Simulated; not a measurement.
# Lithium, beta-Sn type under revPBE: ground state and equation of state

What does revPBE give for lithium in the beta-Sn type structure? We relax it, solve it on a dense k-mesh, then scale the cell to 7 volumes from 88 to 112 % of the relaxed one and try a fit of the equation of state. Spin polarisation is left out. The k-meshes are 12×12×8 for the relaxation; 22×22×10 for the dense run; 15×15×7 for the volumes.

Computed with an electronic-structure code (DFT revPBE, plane waves (420 eV) with PAW, scalar-relativistic; PBE-made PAW files, unless a step says otherwise).

## 1. The system as given

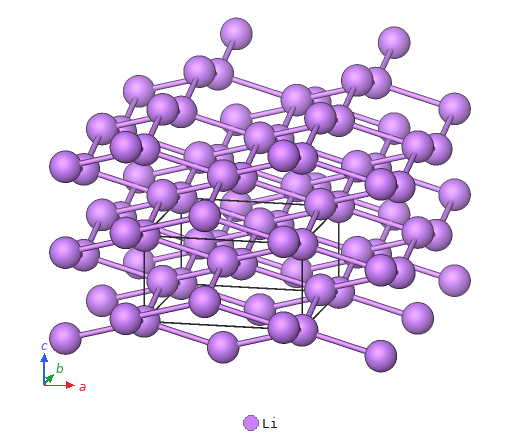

The structure, seen slightly off an axis (lithium purple). 1×2×2 conventional cells are drawn; the run uses a primitive one. Any atoms on the faces are drawn again on the opposite ones, and bonded neighbours outside are added.

As a file:

```xyz
2
Lattice="-2.7492 2.7492 1.5010 2.7492 -2.7492 1.5010 2.7492 2.7492 -1.5010" Properties=species:S:1:pos:R:3 pbc="T T T"
Li    0.0000    0.0000    0.0000
Li    0.0000    2.7492    0.7505
```

## 2. Relaxation of the cell

The input, input.yaml:

```yaml
crystal:
  lattice:
    - [-2.7491560018, 2.7491560018, 1.501039177]
    - [2.7491560018, -2.7491560018, 1.501039177]
    - [2.7491560018, 2.7491560018, -1.501039177]
  atoms:
    - { symbol: Li, position: [0.0, 0.0, 0.0] }
    - { symbol: Li, position: [0.75, 0.25, 0.5] }
hamiltonian:
  xc: revpbe
  pseudopotentials:
    kind: paw
    paw:
      Li: "pseudopotentials/Li.paw"
basis:
  ecutwfc: 420
  fft_grid_basis: typed
kpoints:
  mp_grid: { grid: [12, 12, 8], shift: [0, 0, 0] }
magnetization:
  spin_polarized: false
scf:
  occupations: { method: fermi_dirac, width: 0.1 }
relax:
  max_steps: 60
  f_tol: 0.01
  cell: {}
output:
  write_density: true
  write_potential: true
  elf: true
  volumetric_format: npy
```

Started as:

```
> dft run input.yaml --threads 2 --pin off --max-ram 5120MiB --backend cpu --events-out ev --progress --plain --runs-dir out
```

The program printed:

```text
Warning: crystal.symmetry: narrowed to the stabiliser of the k-point mesh — unitary ops 16 → 4; excluded 12 operations that carry a point of the 12×12×8 mesh (shift [0, 0, 0]) off the mesh (the run samples exactly the mesh kpoints.mp_grid names, as under crystal.symmetry.detect: false, and its converged state has the mesh's symmetry, not the crystal's; ε∞, the Born charges and the force constants of a linear response (`dielectric:` by the response, `phonons.method: dfpt`) are averaged over those of the crystal's operations that the state keeps within a tolerance, where `mesh_tensors`, `unaveraged_element` or `gamma_mean_max_change_ev_ang2` stands beside them; a row that `dielectric.field_direction` solves alone is averaged likewise, with nothing beside; a Γ-centred mesh of equal divisions is mapped onto itself by every operation and keeps the whole group, as does a half-shifted one under kpoints.further_shifts: images)
Warning: RAYON_NUM_THREADS=2 ignored (pool sized by the plan → 2); use --threads N
Engine: dft, x86_64-unknown-linux-gnu
Pseudopotentials: kind: paw
Pseudopotential: Li, paw, valence charge 3, recommended cutoff 420 eV (normal), <dir>
Functional definition: revPBE
  parameter kappa = 1.245
  parameter beta = 0.06672455060314922
  exchange = pbe_x(kappa = kappa, mu = beta*pi^2/3)
  correlation = pbe_c(beta = beta)
Crystal: 2 atoms, lattice volume = 45.379 Å³
Basis set: ecut = 420 eV, 869 PW (Γ), exchange–correlation on 60×60×60 points (8 copies of the dense FFT grid, shifted against one another)
Bands: 7, of which v1, the nominal top of the filled ones, is band 3 counted from 1 (2 counted from 0)
Symmetry: 4 space group operations
k-points: 320 of 1152
Non-local potential: Li, projectors of the file, l = 0: 3, l = 1: 2, l = 2: 1
PAW form: soft (Blöchl's): semilocal exchange-correlation on the pseudo side does not see the compensation charge
PAW one-centre angular grid: Li, 110 points (default); XC on 64 Gauss nodes
Initial density: superposition of atomic densities (neutral atoms: chi_scale 0, normalization atom), corrected by the library's trained network
Initial wavefunctions: pseudopotential atomic-orbital guess
Functional: x = revpbe(κ = 1.245, μ = 0.2195149727645171), c = pbe(β = 0.06672455060314922)
SCF iter   1: F=—  HF=-410.381953 eV  |F-HF|=—  |Δ(HF+E_count)|=         —  Δρ=1.14e-3  dr2=4.05e-4  ethr=1.77e-3  ⟨swp⟩=4.0  Hψ=15392  notcnv=0
preconditioner: auto → none  [metal: Δε(μ)=0.006 eV  Ē_g=5.707 eV  σ=0.100 eV  W_gap=0.02  n_scr=4 (ndim 8)  ℏωp=7.8 eV  f_vac=0.000  D(μ)=0.99/eV (n_scr^D=4)  sad-step TF]
SCF iter   2: F=—  HF=-410.381595 eV  |F-HF|=—  |Δ(HF+E_count)|=   3.58e-4  Δρ=6.42e-4  dr2=1.77e-4  ethr=6.76e-6  ⟨swp⟩=2.0  Hψ=5607  notcnv=0
SCF iter   3: F=—  HF=-410.381584 eV  |F-HF|=—  |Δ(HF+E_count)|=   1.14e-5  Δρ=9.72e-5  dr2=6.58e-6  ethr=2.95e-6  ⟨swp⟩=2.0  Hψ=2901  notcnv=0
SCF iter   4: F=—  HF=-410.381581 eV  |F-HF|=—  |Δ(HF+E_count)|=   2.87e-6  Δρ=3.79e-6  dr2=5.93e-9  ethr=1.10e-7  ⟨swp⟩=1.3  Hψ=2352  notcnv=0
iter 5 did not close the SCF: its close was put off for the readings that it lacked (scf_convergence_deferred on its scf_iter line)
SCF iter   5: F=-410.381581 eV  HF=-410.381581 eV  |F-HF|=4.27e-11  |Δ(HF+E_count)|=  6.36e-11  Δρ=3.55e-7  dr2=6.45e-11  ethr=9.88e-11  ⟨swp⟩=2.1  Hψ=3313  notcnv=0
SCF iter   6: F=-410.381581 eV  HF=-410.381581 eV  |F-HF|=1.14e-13  |Δ(HF+E_count)|=  5.12e-11  Δρ=2.27e-8  dr2=3.32e-13  ethr=1.07e-12  ⟨swp⟩=3.0  Hψ=8445  notcnv=0
SCF 1 converged in 6 iterations: F = -410.381581 eV  dr2 = 3.32e-13
relax step   1: F+E_penalty+E_count = -410.38158063 eV  Δ(F+E_penalty+E_count) = +0.000e0 eV  max|allowed force component| = 1.558e-4 eV/Å  Δτ_max = 0.0000 Å  P = -0.694 GPa  Ω = 45.379 Å³  (6 SCF iters, accepted)
Crystal: 2 atoms, lattice volume = 44.054 Å³
Basis set: ecut = 420 eV, 845 PW (Γ), exchange–correlation on 60×60×60 points (8 copies of the dense FFT grid, shifted against one another)
Initial density: handed on by an earlier stage of this run
Initial wavefunctions: those handed on with the density
iter 1 solved again at ethr=1.97e-7 eV; its pass at ethr=3.10e-3 eV (dr2=1.18e-5 eV) is discarded
SCF iter   1: F=—  HF=-410.386270 eV  |F-HF|=—  |Δ(HF+E_count)|=         —  Δρ=1.35e-4  dr2=1.18e-5  ethr=1.97e-7  ⟨swp⟩=1.8  Hψ=21036  notcnv=0
preconditioner: auto → none  [metal: Δε(μ)=0.016 eV  Ē_g=5.816 eV  σ=0.100 eV  W_gap=0.04  n_scr=4 (ndim 8)  ℏωp=7.9 eV  f_vac=0.000  D(μ)=0.98/eV (n_scr^D=4)]
SCF iter   2: F=—  HF=-410.386236 eV  |F-HF|=—  |Δ(HF+E_count)|=   3.42e-5  Δρ=6.97e-5  dr2=3.09e-6  ethr=1.97e-7  ⟨swp⟩=1.8  Hψ=2775  notcnv=0
SCF iter   3: F=-410.386228 eV  HF=-410.386228 eV  |F-HF|=4.26e-9  |Δ(HF+E_count)|=   7.95e-6  Δρ=3.48e-6  dr2=1.90e-9  ethr=3.33e-9  ⟨swp⟩=4.2  Hψ=9688  notcnv=0
SCF 2 converged in 3 iterations: F = -410.386228 eV  dr2 = 1.90e-9
relax step   2: F+E_penalty+E_count = -410.38622790 eV  Δ(F+E_penalty+E_count) = -4.647e-3 eV  max|allowed force component| = 2.107e-5 eV/Å  Δτ_max = 0.0002 Å  P = -0.392 GPa  Ω = 44.054 Å³  energy of the carried Pulay correction = +1.396e-5 eV  (3 SCF iters, dr2 threshold 2.00e-7 eV, accepted)
Crystal: 2 atoms, lattice volume = 42.444 Å³
Basis set: ecut = 420 eV, 821 PW (Γ), exchange–correlation on 60×60×60 points (8 copies of the dense FFT grid, shifted against one another)
iter 1 solved again at ethr=3.60e-7 eV; its pass at ethr=3.10e-3 eV (dr2=2.16e-5 eV) is discarded
SCF iter   1: F=—  HF=-410.388219 eV  |F-HF|=—  |Δ(HF+E_count)|=         —  Δρ=1.87e-4  dr2=2.16e-5  ethr=3.60e-7  ⟨swp⟩=1.1  Hψ=21109  notcnv=0
preconditioner: auto → none  [metal: Δε(μ)=0.004 eV  Ē_g=5.957 eV  σ=0.100 eV  W_gap=0.01  n_scr=4 (ndim 8)  ℏωp=8.1 eV  f_vac=0.000  D(μ)=0.96/eV (n_scr^D=4)]
SCF iter   2: F=—  HF=-410.388166 eV  |F-HF|=—  |Δ(HF+E_count)|=   5.32e-5  Δρ=9.69e-5  dr2=5.64e-6  ethr=3.60e-7  ⟨swp⟩=1.4  Hψ=2485  notcnv=0
SCF iter   3: F=-410.388153 eV  HF=-410.388153 eV  |F-HF|=6.11e-9  |Δ(HF+E_count)|=   1.27e-5  Δρ=5.04e-6  dr2=3.81e-9  ethr=3.33e-9  ⟨swp⟩=4.3  Hψ=9766  notcnv=0
SCF 3 converged in 3 iterations: F = -410.388153 eV  dr2 = 3.81e-9
relax step   3: F+E_penalty+E_count = -410.38815319 eV  Δ(F+E_penalty+E_count) = -1.925e-3 eV  max|allowed force component| = 1.519e-3 eV/Å  Δτ_max = 0.0005 Å  P = +0.033 GPa  Ω = 42.444 Å³  energy of the carried Pulay correction = +3.147e-5 eV  (3 SCF iters, dr2 threshold 2.00e-7 eV, accepted)
[... from here on, the SCF cycles and remarks between the steps are left out ...]
relax step   4: F+E_penalty+E_count = -410.38813559 eV  Δ(F+E_penalty+E_count) = +1.759e-5 eV  max|allowed force component| = 8.036e-3 eV/Å  Δτ_max = 0.0042 Å  P = +0.002 GPa  Ω = 42.554 Å³  energy of the carried Pulay correction = +3.024e-5 eV  (3 SCF iters, dr2 threshold 7.54e-9 eV, accepted)
relax step   5: F+E_penalty+E_count = -410.38809220 eV  Δ(F+E_penalty+E_count) = +4.339e-5 eV  max|allowed force component| = 8.040e-3 eV/Å  Δτ_max = 0.0000 Å  P = +0.003 GPa  Ω = 42.554 Å³  stress off target by 5.00e-2 GPa  SCF on the basis re-selected at this cell (its energy is not comparable with the rows above)  (3 SCF iters)
relax step   6: F+E_penalty+E_count = -410.38874622 eV  Δ(F+E_penalty+E_count) = -6.540e-4 eV  max|allowed force component| = 5.789e-3 eV/Å  Δτ_max = 0.0007 Å  P = +0.012 GPa  Ω = 42.502 Å³  energy of the carried Pulay correction = +7.234e-7 eV  (3 SCF iters, dr2 threshold 6.26e-9 eV, accepted)
relax step   7: F+E_penalty+E_count = -410.39762392 eV  Δ(F+E_penalty+E_count) = -8.878e-3 eV  max|allowed force component| = 2.506e-2 eV/Å  Δτ_max = 0.0150 Å  P = -0.221 GPa  Ω = 43.252 Å³  energy of the carried Pulay correction = -8.978e-6 eV  (4 SCF iters, dr2 threshold 5.32e-8 eV, accepted)
relax step   8: F+E_penalty+E_count = -410.41748195 eV  Δ(F+E_penalty+E_count) = -1.986e-2 eV  max|allowed force component| = 3.351e-2 eV/Å  Δτ_max = 0.0355 Å  P = +0.208 GPa  Ω = 41.769 Å³  energy of the carried Pulay correction = +1.066e-5 eV  (3 SCF iters, dr2 threshold 2.00e-7 eV, accepted)
relax step   9: F+E_penalty+E_count = -410.44502141 eV  Δ(F+E_penalty+E_count) = -2.754e-2 eV  max|allowed force component| = 3.502e-2 eV/Å  Δτ_max = 0.0096 Å  P = +0.357 GPa  Ω = 41.313 Å³  energy of the carried Pulay correction = +1.717e-5 eV  (3 SCF iters, dr2 threshold 2.00e-7 eV, accepted)
relax step  10: F+E_penalty+E_count = -410.47388111 eV  Δ(F+E_penalty+E_count) = -2.886e-2 eV  max|allowed force component| = 2.875e-2 eV/Å  Δτ_max = 0.0090 Å  P = +0.468 GPa  Ω = 40.877 Å³  energy of the carried Pulay correction = +2.350e-5 eV  (3 SCF iters, dr2 threshold 2.00e-7 eV, accepted)
relax step  11: F+E_penalty+E_count = -410.49799943 eV  Δ(F+E_penalty+E_count) = -2.412e-2 eV  max|allowed force component| = 1.588e-2 eV/Å  Δτ_max = 0.0008 Å  P = +0.344 GPa  Ω = 41.075 Å³  energy of the carried Pulay correction = +2.118e-5 eV  (3 SCF iters, dr2 threshold 2.00e-7 eV, accepted)
relax step  12: F+E_penalty+E_count = -410.51085739 eV  Δ(F+E_penalty+E_count) = -1.286e-2 eV  max|allowed force component| = 5.880e-3 eV/Å  Δτ_max = 0.0009 Å  P = +0.263 GPa  Ω = 41.108 Å³  energy of the carried Pulay correction = +2.114e-5 eV  (3 SCF iters, dr2 threshold 2.00e-7 eV, accepted)
relax step  13: F+E_penalty+E_count = -410.51280481 eV  Δ(F+E_penalty+E_count) = -1.947e-3 eV  max|allowed force component| = 8.728e-4 eV/Å  Δτ_max = 0.0145 Å  P = +0.038 GPa  Ω = 41.686 Å³  energy of the carried Pulay correction = +1.368e-5 eV  (3 SCF iters, dr2 threshold 2.00e-7 eV, accepted)
relax step  14: F+E_penalty+E_count = -410.51100290 eV  Δ(F+E_penalty+E_count) = +1.802e-3 eV  max|allowed force component| = 1.683e-2 eV/Å  Δτ_max = 0.0355 Å  P = +0.558 GPa  Ω = 40.030 Å³  energy of the carried Pulay correction = +3.662e-5 eV  (3 SCF iters, dr2 threshold 1.05e-7 eV, rejected (line search))
relax step  15: F+E_penalty+E_count = -410.51426433 eV  Δ(F+E_penalty+E_count) = -1.460e-3 eV  max|allowed force component| = 3.561e-3 eV/Å  Δτ_max = 0.0305 Å  P = -0.018 GPa  Ω = 41.778 Å³  energy of the carried Pulay correction = +1.265e-5 eV  (6 SCF iters, accepted)
relax step  16: F+E_penalty+E_count = -410.51618429 eV  Δ(F+E_penalty+E_count) = -1.920e-3 eV  max|allowed force component| = 4.692e-3 eV/Å  Δτ_max = 0.0371 Å  P = -0.043 GPa  Ω = 41.758 Å³  energy of the carried Pulay correction = +1.305e-5 eV  (3 SCF iters, dr2 threshold 8.12e-8 eV, accepted)
relax step  17: F+E_penalty+E_count = -410.51843251 eV  Δ(F+E_penalty+E_count) = -2.248e-3 eV  max|allowed force component| = 3.515e-3 eV/Å  Δτ_max = 0.0547 Å  P = -0.064 GPa  Ω = 41.632 Å³  energy of the carried Pulay correction = +1.494e-5 eV  (3 SCF iters, dr2 threshold 1.78e-7 eV, accepted)
relax step  18: F+E_penalty+E_count = -410.51827960 eV  Δ(F+E_penalty+E_count) = +1.529e-4 eV  max|allowed force component| = 1.215e-3 eV/Å  Δτ_max = 0.0615 Å  P = +0.021 GPa  Ω = 41.172 Å³  energy of the carried Pulay correction = +2.098e-5 eV  (3 SCF iters, dr2 threshold 2.00e-7 eV, rejected (line search))
relax step  19: F+E_penalty+E_count = -410.51960509 eV  Δ(F+E_penalty+E_count) = -1.173e-3 eV  max|allowed force component| = 2.044e-3 eV/Å  Δτ_max = 0.0326 Å  P = +0.002 GPa  Ω = 41.401 Å³  energy of the carried Pulay correction = +1.774e-5 eV  (6 SCF iters, accepted)
relax step  20: F+E_penalty+E_count = -410.51981316 eV  Δ(F+E_penalty+E_count) = -2.081e-4 eV  max|allowed force component| = 3.341e-4 eV/Å  Δτ_max = 0.0291 Å  P = -0.001 GPa  Ω = 41.359 Å³  energy of the carried Pulay correction = +1.814e-5 eV  (3 SCF iters, dr2 threshold 3.57e-8 eV, accepted)
relax step  21: F+E_penalty+E_count = -410.51985161 eV  Δ(F+E_penalty+E_count) = -3.846e-5 eV  max|allowed force component| = 3.420e-5 eV/Å  Δτ_max = 0.0006 Å  P = +0.006 GPa  Ω = 41.356 Å³  energy of the carried Pulay correction = +1.813e-5 eV  (3 SCF iters, dr2 threshold 7.94e-9 eV, accepted)
relax step  22: F+E_penalty+E_count = -410.53157424 eV  Δ(F+E_penalty+E_count) = -1.172e-2 eV  max|allowed force component| = 6.802e-5 eV/Å  Δτ_max = 0.0000 Å  P = +0.297 GPa  Ω = 41.356 Å³  stress off target by 8.09e-1 GPa  SCF on the basis re-selected at this cell (its energy is not comparable with the rows above)  (5 SCF iters)
relax step  23: F+E_penalty+E_count = -410.53572039 eV  Δ(F+E_penalty+E_count) = -4.146e-3 eV  max|allowed force component| = 2.922e-3 eV/Å  Δτ_max = 0.0277 Å  P = +0.031 GPa  Ω = 42.181 Å³  energy of the carried Pulay correction = -9.400e-6 eV  (3 SCF iters, dr2 threshold 2.00e-7 eV, accepted)
relax step  24: F+E_penalty+E_count = -410.53728879 eV  Δ(F+E_penalty+E_count) = -1.568e-3 eV  max|allowed force component| = 2.275e-4 eV/Å  Δτ_max = 0.0666 Å  P = +0.029 GPa  Ω = 42.184 Å³  energy of the carried Pulay correction = -1.153e-5 eV  (3 SCF iters, dr2 threshold 1.85e-7 eV, accepted)
relax step  25: F+E_penalty+E_count = -410.53732759 eV  Δ(F+E_penalty+E_count) = -3.880e-5 eV  max|allowed force component| = 9.905e-4 eV/Å  Δτ_max = 0.0027 Å  P = -0.010 GPa  Ω = 42.313 Å³  energy of the carried Pulay correction = -1.254e-5 eV  (3 SCF iters, dr2 threshold 1.13e-8 eV, accepted)
iter 1 solved again at ethr=4.09e-9 eV; its pass at ethr=3.10e-3 eV (dr2=2.45e-7 eV) is discarded
SCF iter   1: F=—  HF=-410.537260 eV  |F-HF|=—  |Δ(HF+E_count)|=         —  Δρ=1.61e-4  dr2=2.43e-7  ethr=4.09e-9  ⟨swp⟩=2.6  Hψ=21661  notcnv=0
preconditioner: auto → none  [metal: Δε(μ)=0.006 eV  Ē_g=6.246 eV  σ=0.100 eV  W_gap=0.02  n_scr=2 (ndim 8)  ℏωp=8.1 eV  f_vac=0.000  D(μ)=0.95/eV (n_scr^D=2)]
SCF iter   2: F=—  HF=-410.537314 eV  |F-HF|=—  |Δ(HF+E_count)|=   5.43e-5  Δρ=8.07e-5  dr2=5.98e-8  ethr=4.05e-9  ⟨swp⟩=2.0  Hψ=3284  notcnv=0
SCF iter   3: F=—  HF=-410.537334 eV  |F-HF|=—  |Δ(HF+E_count)|=   1.98e-5  Δρ=1.74e-6  dr2=3.14e-10  ethr=9.97e-10  ⟨swp⟩=2.0  Hψ=3348  notcnv=0
SCF iter   4: F=-410.537334 eV  HF=-410.537334 eV  |F-HF|=2.14e-11  |Δ(HF+E_count)|=   6.59e-9  Δρ=1.57e-7  dr2=3.88e-12  ethr=1.00e-12  ⟨swp⟩=5.0  Hψ=7199  notcnv=0
SCF 26 converged in 4 iterations: F = -410.537334 eV  dr2 = 3.88e-12
relax step  26: F+E_penalty+E_count = -410.53733401 eV  Δ(F+E_penalty+E_count) = -6.421e-6 eV  max|allowed force component| = 9.903e-4 eV/Å  Δτ_max = 0.0000 Å  P = -0.010 GPa  Ω = 42.313 Å³  stress off target by 1.98e-2 GPa  SCF on the basis re-selected at this cell (its energy is not comparable with the rows above)  (4 SCF iters)
basis re-selected at this cell: Δ(F+E_penalty+E_count) = -6.421e-6 eV, ΔP = -0.000 GPa vs the last step (what re-selecting the basis moved, of the pressure what is left beyond the Pulay correction that the steps carried, after the strain that the cell walked since its last selection, with what the two solves' SCF thresholds leave and, on support functions, any second-order correction that the steps lacked; it is no measure of the basis error at this ecutwfc). This SCF's stress stands 1.98e-2 GPa from its target on what of the cell is left free (relax.cell.stress_tol is 5.00e-2 GPa) and its largest allowed force component is 9.90e-4 eV/Å (relax.f_tol is 1.00e-2 eV/Å): within both
SCF converged after 4 iterations
Free energy (F): -410.537334 eV
Harris-Foulkes:  -410.537334 eV  (|F-HF|=2.14e-11)
Internal energy: -410.506338 eV  (E = F + TS)
E sigma→0 (E₀):  -410.521836 eV
Entropy (-TS):   -0.030996 eV (-15.498 meV/atom)
Fermi energy:    0.941397 eV
--- Per-component energies (eV) ---
  E_band       = -183.827413
  E_kinetic    = 42.139190
  E_local      = -267.075013  (includes V_loc(G=0)·N_el)
  E_nonlocal   = -66.587461
  E_hartree    = 79.412086
  E_xc         = -20.155395
  E_vxc        = -25.777152  (∫ρ·V_xc dr)
  E_paw        = -42.907602  (= ΣΔE_a)
  E_vpaw       = -25.351158  (= ΣTr[D̂ρ^β])
  E_aug_tail   = 0.000023  (compensation charges beyond the density's cutoff)
  E_ewald      = -135.332167
  E_smearing   = -0.030996  (= −TS)
  E_closure    = 0.000000  (closes the sum)
  Σ components = -410.537334   (vs F -410.537334, Δ=0.00e0)
--- Forces (eV/Å), atoms counted from 1 ---
  atom   1  Li    -0.00099028     0.00099028     0.00000000
  atom   2  Li     0.00099028    -0.00099028    -0.00000000
  max |Σ_I F_I| component: 0.00e0 eV/Å
--- Stress (GPa, compression-positive) ---
       -0.015471       0.004376      -0.006273
        0.004376      -0.015471      -0.006273
       -0.006273      -0.006273       0.000620
  P = ⅓ Tr σ = -0.0101 GPa (-0.101 kbar)
--- Band table (eV; the first three rows and the last of 320) ---
  k-point 0: bands = ["-45.7663", "-45.7513", "-2.5771", "0.9887", "3.7565", "13.1193", "13.1831"]
  k-point 1: bands = ["-45.7657", "-45.7519", "-2.5074", "0.6000", "4.3091", "13.1876", "13.2504"]
  k-point 2: bands = ["-45.7641", "-45.7535", "-2.2983", "-0.1314", "5.5304", "12.5650", "13.3858"]
  k-point 319: bands = ["-45.7491", "-45.7491", "1.6621", "1.6621", "4.3060", "4.3060", "10.5330"]
--- Relaxed structure (23 steps of the walk, 21 accepted, 3 SCFs on fresh bases) ---
  F+E_penalty+E_count = -410.53733401 eV   max|allowed force component| = 9.903e-4 eV/Å   (the final SCF, on the basis selected at the relaxed cell)
  cell:  # Å, volume = 42.3128 Å³
    - [-2.084135097473651, 1.7176546220983777, 1.5340528328301488]
    - [1.7176546220983777, -2.084135097473651, 1.5340528328301493]
    - [3.8909634650728915, 3.8909634650728915, -2.205262494681933]
  atoms:
    - { symbol: Li, position: [-0.04290511485049331, 0.0429051148504933, 2.2848493809646384e-19] }
    - { symbol: Li, position: [0.7929051148504934, 0.20709488514950664, 0.5000000000000001] }
```

Wall time 33 s (2 threads of Intel Xeon 6975P-C (Granite Rapids), shared host); peak memory 0.58 GiB.

The steps of the relaxation:

| step | energy change (meV/atom) | largest force (eV/Å) | pressure (GPa) | volume (Å³/atom) | accepted |
| --- | --- | --- | --- | --- | --- |
| 1 | 0.00 | 0.0002 | -0.69 | 22.689 | yes |
| 2 | -2.32 | 0.0000 | -0.39 | 22.027 | yes |
| 3 | -3.29 | 0.0015 | 0.03 | 21.222 | yes |
| 4 | -3.28 | 0.0080 | 0.00 | 21.277 | yes |
| 5 | -3.26 | 0.0080 | 0.00 | 21.277 | yes |
| 6 | -3.58 | 0.0058 | 0.01 | 21.251 | yes |
| 7 | -8.02 | 0.0251 | -0.22 | 21.626 | yes |
| 8 | -17.95 | 0.0335 | 0.21 | 20.885 | yes |
| 9 | -31.72 | 0.0350 | 0.36 | 20.657 | yes |
| 10 | -46.15 | 0.0288 | 0.47 | 20.438 | yes |
| 11 | -58.21 | 0.0159 | 0.34 | 20.537 | yes |
| 12 | -64.64 | 0.0059 | 0.26 | 20.554 | yes |
| 13 | -65.61 | 0.0009 | 0.04 | 20.843 | yes |
| 14 | -64.71 | 0.0168 | 0.56 | 20.015 | no |
| 15 | -66.34 | 0.0036 | -0.02 | 20.889 | yes |
| 16 | -67.30 | 0.0047 | -0.04 | 20.879 | yes |
| 17 | -68.43 | 0.0035 | -0.06 | 20.816 | yes |
| 18 | -68.35 | 0.0012 | 0.02 | 20.586 | no |
| 19 | -69.01 | 0.0020 | 0.00 | 20.701 | yes |
| 20 | -69.12 | 0.0003 | 0.00 | 20.680 | yes |
| 21 | -69.14 | 0.0000 | 0.01 | 20.678 | yes |
| 22 | -75.00 | 0.0001 | 0.30 | 20.678 | yes |
| 23 | -77.07 | 0.0029 | 0.03 | 21.090 | yes |
| 24 | -77.85 | 0.0002 | 0.03 | 21.092 | yes |
| 25 | -77.87 | 0.0010 | -0.01 | 21.156 | yes |
| 26 | -77.88 | 0.0010 | -0.01 | 21.156 | yes |

Steps that repeat a cell are solved on a basis chosen anew, so their changes of energy are no gain of the relaxation.

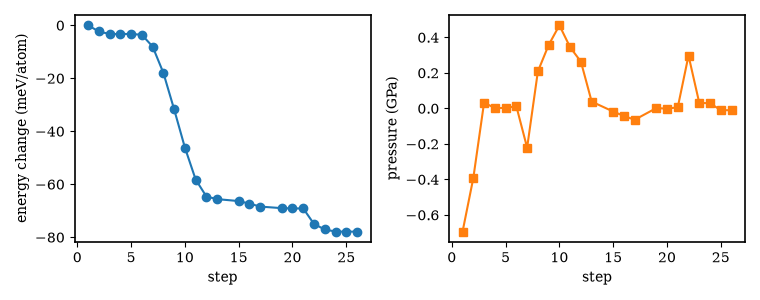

Energy and pressure over the accepted steps.

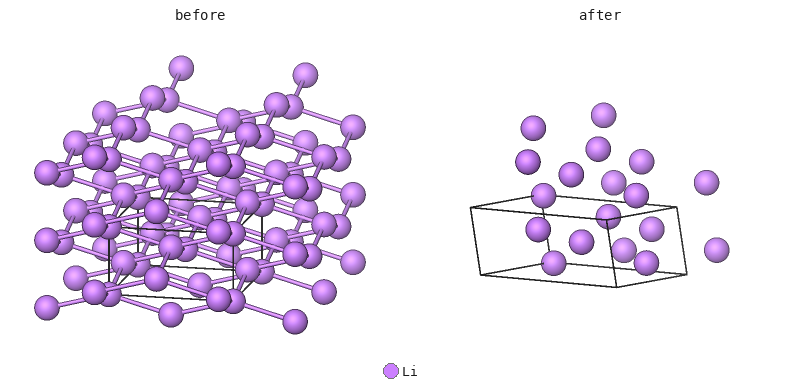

The structure before (left) and after (right), drawn at the same scale. The cells drawn are those of the first picture.

Changes in the cell that was computed:

|  | before | after | change |
| --- | --- | --- | --- |
| a (Å) | 4.168 | 3.106 | -25.5 % |
| b (Å) | 4.168 | 3.106 | -25.5 % |
| c (Å) | 4.168 | 5.928 | +42.2 % |
| α (°) | 97.45 | 105.14 | +7.9 % |
| β (°) | 97.45 | 105.14 | +7.9 % |
| γ (°) | 137.78 | 119.88 | -13.0 % |
| volume (Å³/atom) | 22.689 | 21.156 | -6.8 % |
| shortest distance (Å) | 2.850 | 3.093 | +8.5 % |
| space group (spins left aside) | I4_1/amd | C2/c | changed |

(Continued in part 2 of 2.)
